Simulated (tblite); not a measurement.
Geometry relaxation, with input and output: C3H11FOSi2 (part 1 of 4)

System: C3H11FOSi2.
Method: GFN2-xTB geometry optimisation, gas phase (tblite 0.8.0).

It belongs to a series of runs on one base structure; here: H on Si replaced by CH2F.

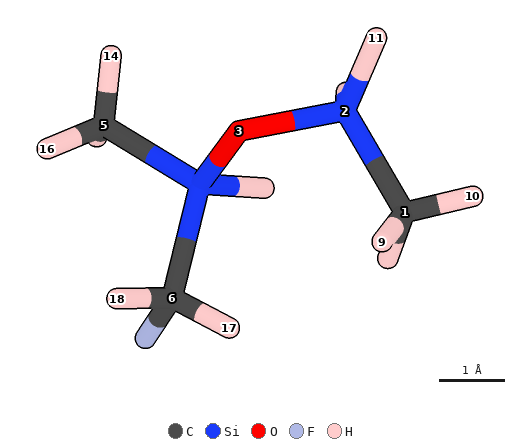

**Figure 1.** The starting structure (stick view, seen at a tilt; atoms are numbered from 1 in the order of the input).

### Summary

| quantity | value |
| --- | --- |
| outcome | converged |
| total energy | −663.4341 eV |
| hardware | 1 CPU thread, shared host |
| wall time | 0.97 s |
| peak memory | 0.18 GiB |

### Input file
```
{"job": {"kind": "relax", "xc": "GFN2-xTB", "basis": "xTB"}, "charge": 0, "multiplicity": 1}
C      2.555300    -0.777900    -0.444500
Si     1.794400     0.850500     0.088200
O      0.306300     0.443700     0.853000
Si    -0.802500     0.230900    -0.471400
C     -2.279600     1.350500    -0.222700
C     -1.325800    -1.573700    -0.547100
F     -2.148200    -1.705600    -1.643100
H      1.967600    -1.122700    -1.318300
H      2.441000    -1.550200     0.337500
H      3.598300    -0.578200    -0.675800
H      2.651000     1.578400     1.027500
H      1.427800     1.660700    -1.075400
H     -0.183700     0.552100    -1.736500
H     -1.955400     2.271100     0.297500
H     -2.729900     1.608900    -1.209900
H     -2.982300     0.806700     0.451700
H     -0.418900    -2.197400    -0.606800
H     -1.924000    -1.841500     0.354800
```

The first line tells a small driver script what to run in tblite; the rest is the geometry in Å.

Launch command:
```bash
OMP_NUM_THREADS=1 python <driver script> task.json out
```

### The program's output
```
step      E/eV     max force
  0    -662.22689    2.962
  1    -662.48755    1.865
  2    -662.64252    1.317
  3    -662.69791    0.909
  4    -662.80768    0.580
  5    -662.85001    0.626
  6    -662.96070    0.655
  7    -663.01524    0.472
  8    -663.05425    0.440
  9    -663.08240    0.406
 10    -663.11368    0.450
 11    -663.14431    0.432
 12    -663.16865    0.308
 13    -663.18505    0.308
 14    -663.20251    0.422
 15    -663.22775    0.544
 16    -663.25016    0.449
 17    -663.26251    0.274
 18    -663.27091    0.272
 19    -663.28058    0.370
 20    -663.29347    0.416
 21    -663.30870    0.334
 22    -663.32112    0.203
 23    -663.32879    0.215
 24    -663.33464    0.239
 25    -663.34234    0.283
 26    -663.35304    0.223
 27    -663.36142    0.264
 28    -663.36742    0.238
 29    -663.37246    0.175
 30    -663.37560    0.136
 31    -663.37738    0.082
 32    -663.37850    0.091
 33    -663.37977    0.106
 34    -663.38158    0.144
 35    -663.38321    0.121
 36    -663.38446    0.065
 37    -663.38531    0.060
 38    -663.38606    0.081
 39    -663.38672    0.087
 40    -663.38716    0.054
 41    -663.38740    0.033
 42    -663.38761    0.037
 43    -663.38791    0.054
 44    -663.38835    0.070
 45    -663.38885    0.067
 46    -663.38927    0.049
 47    -663.38959    0.036
 48    -663.38993    0.043
 49    -663.39038    0.070
 50    -663.39098    0.088
 51    -663.39165    0.075
 52    -663.39238    0.063
 53    -663.39324    0.071
 54    -663.39426    0.090
 55    -663.39536    0.105
 56    -663.39630    0.066
 57    -663.39709    0.068
 58    -663.39766    0.061
 59    -663.39824    0.072
 60    -663.39883    0.067
 61    -663.39962    0.077
 62    -663.40037    0.074
 63    -663.40120    0.061
 64    -663.40210    0.084
 65    -663.40335    0.118
 66    -663.40473    0.116
 67    -663.40616    0.086
 68    -663.40714    0.095
 69    -663.40808    0.072
 70    -663.40884    0.080
 71    -663.41015    0.067
 72    -663.41109    0.072
 73    -663.41205    0.105
 74    -663.41269    0.148
 75    -663.41419    0.123
 76    -663.41698    0.103
 77    -663.41957    0.099
 78    -663.42060    0.087
 79    -663.42127    0.067
 80    -663.42188    0.053
 81    -663.42248    0.062
 82    -663.42322    0.061
 83    -663.42393    0.044
 84    -663.42452    0.048
 85    -663.42507    0.056
 86    -663.42556    0.054
 87    -663.42597    0.053
 88    -663.42625    0.042
 89    -663.42647    0.037
 90    -663.42676    0.044
 91    -663.42712    0.051
 92    -663.42760    0.038
 93    -663.42812    0.045
 94    -663.42850    0.044
 95    -663.42874    0.037
 96    -663.42898    0.030
 97    -663.42918    0.023
 98    -663.42932    0.024
 99    -663.42942    0.023
100    -663.42955    0.030
101    -663.42970    0.031
102    -663.42990    0.038
103    -663.43009    0.035
104    -663.43023    0.027
105    -663.43036    0.024
106    -663.43048    0.022
107    -663.43057    0.020
108    -663.43065    0.018
109    -663.43072    0.035
110    -663.43083    0.031
111    -663.43108    0.023
112    -663.43122    0.024
113    -663.43135    0.027
114    -663.43146    0.028
115    -663.43159    0.028
116    -663.43178    0.028
117    -663.43199    0.029
118    -663.43219    0.033
119    -663.43235    0.040
120    -663.43246    0.033
121    -663.43262    0.028
122    -663.43281    0.026
123    -663.43295    0.021
124    -663.43306    0.023
125    -663.43316    0.021
126    -663.43325    0.022
127    -663.43337    0.030
128    -663.43348    0.022
129    -663.43357    0.023
130    -663.43362    0.013
131    -663.43368    0.015
132    -663.43374    0.018
133    -663.43379    0.019
134    -663.43383    0.018
135    -663.43387    0.018
136    -663.43392    0.022
137    -663.43397    0.021
138    -663.43401    0.016
139    -663.43404    0.011
140    -663.43406    0.010
```

### Trajectory as extended XYZ (Å, eV, eV/Å), 45 of the 141 frames kept, from step=0 to step=140
```
18
Properties=species:S:1:pos:R:3:forces:R:3 step=0 energy=-662.22689
C     2.5553   -0.7779   -0.4445   -0.5610  -0.3020  -0.0500
Si    1.7944    0.8505    0.0882   -0.7450   0.1040   1.4040
O     0.3063    0.4437    0.8530    0.1990   0.3170  -2.9380
Si   -0.8025    0.2309   -0.4714    0.7030   0.4500   1.7640
C    -2.2796    1.3505   -0.2227   -0.4130   0.3010   0.3780
C    -1.3258   -1.5737   -0.5471   -0.0100   0.0070   0.9800
F    -2.1482   -1.7056   -1.6431    0.2290  -0.4630   0.0300
H     1.9676   -1.1227   -1.3183    0.7820   0.0080   0.3140
H     2.4410   -1.5502    0.3375    0.3500   0.4250  -0.4370
H     3.5983   -0.5782   -0.6758   -0.1630  -0.5810  -0.1780
H     2.6510    1.5784    1.0275   -0.3290  -0.0700   0.0340
H     1.4278    1.6607   -1.0754    0.5170   0.2780   0.1910
H    -0.1837    0.5521   -1.7365   -0.0890  -0.1290  -0.5040
H    -1.9554    2.2711    0.2975   -0.4080  -0.4280  -0.3950
H    -2.7299    1.6089   -1.2099    0.0960  -0.2360   1.1060
H    -2.9823    0.8067    0.4517    0.1790   0.7340  -0.7600
H    -0.4189   -2.1974   -0.6068   -0.7200  -0.2700  -0.2880
H    -1.9240   -1.8415    0.3548    0.3820  -0.1460  -0.6510
18
Properties=species:S:1:pos:R:3:forces:R:3 step=3 energy=-662.69791
C     2.5389   -0.7717   -0.4407    0.1160   0.1450   0.0420
Si    1.7837    0.8562    0.1301    0.5800   0.1440  -0.4040
O     0.3165    0.4630    0.7309    0.0360   0.1990   0.0500
Si   -0.7940    0.2495   -0.4282   -0.4070  -0.0720  -0.8100
C    -2.2810    1.3562   -0.2053    0.1050   0.0030   0.1360
C    -1.3211   -1.5628   -0.5183    0.0200   0.0170  -0.0580
F    -2.1285   -1.7283   -1.6311    0.1510  -0.1220   0.1240
H     2.0032   -1.1272   -1.3133    0.1360  -0.0770  -0.1310
H     2.4597   -1.5372    0.3224    0.1180  -0.0550   0.0670
H     3.5836   -0.6127   -0.6852   -0.0130  -0.2620  -0.0990
H     2.6327    1.5784    1.0407   -0.1130   0.1240   0.4510
H     1.4644    1.6750   -1.0551    0.5010   0.1900   0.2640
H    -0.1988    0.5397   -1.7507   -0.3050  -0.1730   0.0030
H    -1.9772    2.2650    0.2845   -0.1160   0.3540   0.1220
H    -2.7300    1.5976   -1.1592   -0.1370  -0.0250   0.0650
H    -2.9893    0.8409    0.4217   -0.4230   0.1110   0.0820
H    -0.4562   -2.2171   -0.6218   -0.1510  -0.2510  -0.0730
H    -1.9154   -1.8583    0.3376   -0.0980  -0.2510   0.1690
18
Properties=species:S:1:pos:R:3:forces:R:3 step=6 energy=-662.96070
C     2.5612   -0.7719   -0.4439    0.2820  -0.2040  -0.1230
Si    1.8706    0.8859    0.1169   -0.1750  -0.0850   0.2730
O     0.3355    0.5305    0.6006    0.0660   0.0870  -0.1400
Si   -0.8392    0.2515   -0.5014    0.1110   0.0310   0.6450
C    -2.2991    1.3810   -0.1556   -0.3820   0.0640  -0.1600
C    -1.3222   -1.5856   -0.4935   -0.1580  -0.2930  -0.0920
F    -2.1036   -1.7784   -1.6155   -0.3970  -0.0450  -0.1680
H     2.0580   -1.1442   -1.3315   -0.2200   0.0180   0.0570
H     2.4968   -1.5330    0.3267   -0.1070  -0.0140   0.0690
H     3.5970   -0.6962   -0.7191    0.4970   0.0690  -0.0310
H     2.5889    1.6044    1.1635   -0.1750  -0.1730   0.1230
H     1.6169    1.7569   -1.0085    0.3300   0.3730  -0.3210
H    -0.2711    0.4967   -1.8073   -0.0530   0.0250  -0.5040
H    -2.0219    2.3292    0.3005   -0.0440  -0.2030   0.0240
H    -2.7649    1.5907   -1.1105   -0.0750   0.2110  -0.1520
H    -3.0819    0.8989    0.4219    0.1300   0.0670   0.2630
H    -0.5074   -2.2890   -0.6410    0.3350  -0.0070   0.2360
H    -1.9223   -1.9210    0.3565    0.0340   0.0790   0.0020
18
Properties=species:S:1:pos:R:3:forces:R:3 step=10 energy=-663.11368
C     2.6266   -0.7875   -0.4600   -0.0150   0.2260   0.0840
Si    1.9232    0.9014    0.1134    0.1100   0.0050  -0.3020
O     0.3588    0.5901    0.5085   -0.0620  -0.0700  -0.0350
Si   -0.8703    0.2512   -0.5050   -0.1340  -0.0600  -0.3790
C    -2.3559    1.3980   -0.1492    0.1690  -0.1730  -0.0620
C    -1.3404   -1.6337   -0.5009    0.0800   0.2530   0.0150
F    -2.1471   -1.8252   -1.6152    0.0470  -0.1010   0.2020
H     2.0641   -1.1489   -1.3254    0.1030   0.1040   0.1510
H     2.5097   -1.5293    0.3329    0.0950   0.0920  -0.1120
H     3.6785   -0.7454   -0.7425   -0.1550   0.0030   0.0980
H     2.5217    1.5816    1.2689   -0.1450  -0.2750  -0.0540
H     1.7976    1.8615   -1.0074    0.2640  -0.1540   0.1570
H    -0.3550    0.4632   -1.8933   -0.2800  -0.0410   0.3500
H    -2.0618    2.3364    0.3154    0.0690  -0.1070  -0.0420
H    -2.8103    1.6275   -1.1073   -0.1150   0.0690   0.0220
H    -3.1264    0.9486    0.4718    0.0990  -0.0580  -0.0040
H    -0.4966   -2.3295   -0.6133   -0.1200   0.2360   0.0000
H    -1.9250   -1.9536    0.3673   -0.0090   0.0500  -0.0880
18
Properties=species:S:1:pos:R:3:forces:R:3 step=13 energy=-663.18505
C     2.6632   -0.7668   -0.4581   -0.0540  -0.0790   0.0150
Si    1.9537    0.9106    0.0868   -0.1260  -0.0170   0.0690
O     0.3678    0.6150    0.4260   -0.0450  -0.0790  -0.1390
Si   -0.9014    0.2486   -0.5314    0.0180  -0.0210  -0.0260
C    -2.3737    1.3864   -0.1596   -0.0520   0.1230   0.0860
C    -1.3463   -1.6272   -0.5010   -0.1090  -0.0400   0.1150
F    -2.1713   -1.8696   -1.5877    0.0870  -0.0160  -0.0380
H     2.0807   -1.1355   -1.2993    0.0630   0.0700  -0.1540
H     2.5307   -1.5119    0.3214    0.0820   0.0250   0.1710
H     3.7121   -0.7712   -0.7420   -0.0820   0.1400   0.0360
H     2.4542    1.5176    1.3173   -0.0140  -0.1590   0.0330
H     1.9500    1.9050   -0.9893    0.1220  -0.0420  -0.0440
H    -0.4463    0.4390   -1.9060   -0.0390   0.0690  -0.2050
H    -2.0744    2.3126    0.3135    0.2790   0.1290   0.0120
H    -2.8527    1.6605   -1.0952   -0.0890  -0.1110   0.0310
H    -3.1286    0.9710    0.4987   -0.0310  -0.2720  -0.0870
H    -0.5012   -2.3170   -0.5943    0.0420   0.1750  -0.1050
H    -1.9250   -1.9607    0.3590   -0.0510   0.1060   0.2290
18
Properties=species:S:1:pos:R:3:forces:R:3 step=16 energy=-663.25016
C     2.6903   -0.7548   -0.4508   -0.0570  -0.0990  -0.0200
Si    1.9731    0.9204    0.0678   -0.0400  -0.0030   0.1970
O     0.3702    0.6320    0.2959    0.0070   0.0240  -0.0460
Si   -0.9447    0.2450   -0.5795   -0.1290   0.1680   0.0730
C    -2.3982    1.3953   -0.1502   -0.0040   0.0240   0.0050
C    -1.3718   -1.6237   -0.4767   -0.0630  -0.0770  -0.0310
F    -2.1778   -1.9267   -1.5601   -0.1340   0.0310  -0.0680
H     2.1187   -1.1096   -1.3021   -0.0420  -0.1140  -0.1120
H     2.5740   -1.4870    0.3414   -0.0720  -0.0480   0.0990
H     3.7318   -0.7764   -0.7360    0.1790   0.2430  -0.0060
H     2.3723    1.4144    1.3847    0.0080  -0.0620  -0.0230
H     2.1556    1.9450   -0.9680   -0.0460  -0.0800   0.0340
H    -0.5634    0.4222   -1.9650    0.0450   0.0680  -0.4420
H    -2.0389    2.3137    0.3133   -0.0570  -0.1290  -0.0250
H    -2.9192    1.6731   -1.0665    0.0610  -0.0410   0.1140
H    -3.1410    0.9482    0.5084    0.1420   0.0080  -0.0070
H    -0.5041   -2.2725   -0.5948    0.1660   0.0080   0.1280
H    -1.9355   -1.9524    0.3970    0.0380   0.0780   0.1300
18
Properties=species:S:1:pos:R:3:forces:R:3 step=19 energy=-663.28058
C     2.6946   -0.7589   -0.4499    0.0390   0.0300  -0.0180
Si    1.9687    0.9153    0.0717    0.0110  -0.1160  -0.0350
O     0.3627    0.6315    0.2578   -0.0710   0.0620  -0.0740
Si   -0.9644    0.2554   -0.6058    0.1250  -0.0530  -0.3440
C    -2.4033    1.3960   -0.1501    0.0760  -0.0930  -0.0140
C    -1.3855   -1.6221   -0.4722    0.0900   0.1460  -0.0230
F    -2.1940   -1.9413   -1.5529    0.0000  -0.0400   0.1410
H     2.1274   -1.1097   -1.3118    0.1070  -0.1300   0.0680
H     2.5810   -1.4817    0.3576   -0.0040  -0.0130  -0.1340
H     3.7468   -0.7380   -0.7264   -0.1110   0.0840   0.0550
H     2.3482    1.3629    1.4012    0.0330   0.0360   0.1160
H     2.2128    1.9372   -0.9586   -0.1080  -0.0810   0.0990
H    -0.6009    0.4287   -2.0206   -0.0460   0.0080  -0.0010
H    -2.0215    2.2994    0.3118   -0.1080   0.0430   0.0650
H    -2.9387    1.6744   -1.0513   -0.0290   0.0440   0.0040
H    -3.1217    0.9274    0.5133    0.0160   0.0450   0.1030
H    -0.4869   -2.2393   -0.5793   -0.1110  -0.0110   0.0920
H    -1.9342   -1.9309    0.4242    0.0910   0.0410  -0.1010
18
Properties=species:S:1:pos:R:3:forces:R:3 step=22 energy=-663.32112
C     2.7044   -0.7612   -0.4516    0.0050   0.0260   0.0320
Si    1.9661    0.8917    0.0867   -0.1260   0.0740   0.0320
O     0.3451    0.6522    0.1651    0.0590   0.0730  -0.0750
Si   -0.9790    0.2707   -0.7000    0.1020  -0.0680  -0.0240
C    -2.3987    1.3843   -0.1486   -0.0700   0.0700  -0.0310
C    -1.3901   -1.5965   -0.4681    0.0600   0.0340  -0.0300
F    -2.2183   -1.9752   -1.5155    0.0990  -0.0870   0.1250
H     2.1661   -1.1424   -1.3184    0.1210  -0.0300   0.0470
H     2.5930   -1.4800    0.3567    0.1300  -0.1110  -0.1100
H     3.7565   -0.6700   -0.7063   -0.0560  -0.1350   0.0430
H     2.3138    1.2953    1.4514   -0.0620  -0.0230  -0.0890
H     2.2836    1.9156   -0.9182   -0.1120   0.0080   0.0980
H    -0.6661    0.4378   -2.1264   -0.0230  -0.0120   0.0570
H    -2.0262    2.2846    0.3207    0.0590   0.1160   0.0700
H    -2.9721    1.6824   -1.0158   -0.1260   0.0660  -0.1030
H    -3.0910    0.9143    0.5378   -0.0080  -0.1160   0.1020
H    -0.4833   -2.2044   -0.5384   -0.0720  -0.0720  -0.0940
H    -1.9127   -1.8927    0.4476    0.0210   0.1880  -0.0520
18
Properties=species:S:1:pos:R:3:forces:R:3 step=25 energy=-663.34234
C     2.7130   -0.7562   -0.4461    0.0410  -0.0910   0.0270
Si    1.9604    0.8895    0.0939    0.0760  -0.0140  -0.0120
O     0.3430    0.6778    0.0853   -0.0440   0.0600   0.0140
Si   -0.9891    0.2760   -0.7511   -0.1940   0.1580   0.1330
C    -2.4076    1.3879   -0.1483   -0.0500   0.0490   0.0030
C    -1.3865   -1.5800   -0.4655    0.0220  -0.0970  -0.0330
F    -2.2201   -2.0133   -1.4800   -0.0670  -0.0460  -0.0920
H     2.2060   -1.1593   -1.3170   -0.0370   0.0230  -0.0640
H     2.6222   -1.4910    0.3454    0.0480  -0.1280   0.0620
H     3.7613   -0.6601   -0.6928    0.1510  -0.0260   0.0090
H     2.2752    1.2486    1.4789   -0.0830  -0.0020  -0.0860
H     2.3367    1.9173   -0.8809   -0.1050   0.0750   0.0610
H    -0.7185    0.4356   -2.1799    0.0120  -0.0040  -0.0400
H    -2.0236    2.2876    0.3302   -0.0300  -0.0860  -0.0680
H    -3.0114    1.6958   -0.9992   -0.0070   0.0120   0.0900
H    -3.0779    0.8990    0.5588    0.1270   0.0050  -0.0830
H    -0.4910   -2.1972   -0.5308    0.1360  -0.0850  -0.0310
H    -1.9009   -1.8516    0.4581    0.0040   0.1990   0.1090
```

Hardware used: one thread of Arm Neoverse V2. The machine was shared with other jobs.
